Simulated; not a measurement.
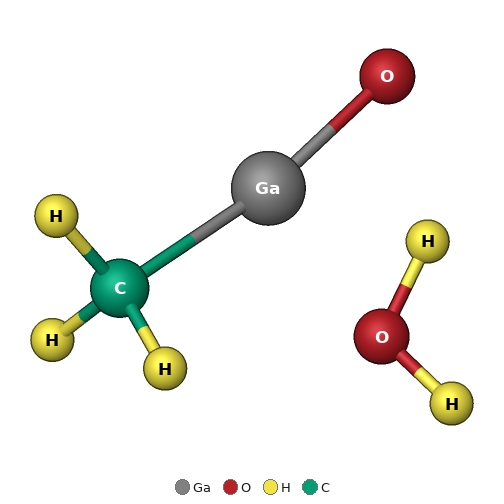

Harmonic vibrations computed with RKS PBE0-D4/def2-TZVP at a stationary point of the same level.

Is this a minimum or a saddle point?

Answer. A minimum: no imaginary frequency, and the lowest mode lies at 58 cm⁻¹.

How many vibrational modes are there, and where do they lie?

Answer. 21 modes: 58, 125, 160, 190, 240, 374, 533, 587, 746, 765, 908, 928, 1236, 1446, 1447, 1590, 3068, 3122, 3160, 3169, 3873 cm⁻¹.

The PBE0-D4/def2-TZVP vibrational analysis behind this (9 atoms in its input) took 96 s (wall time) on 4 threads (processor not recorded). The program was a development build.
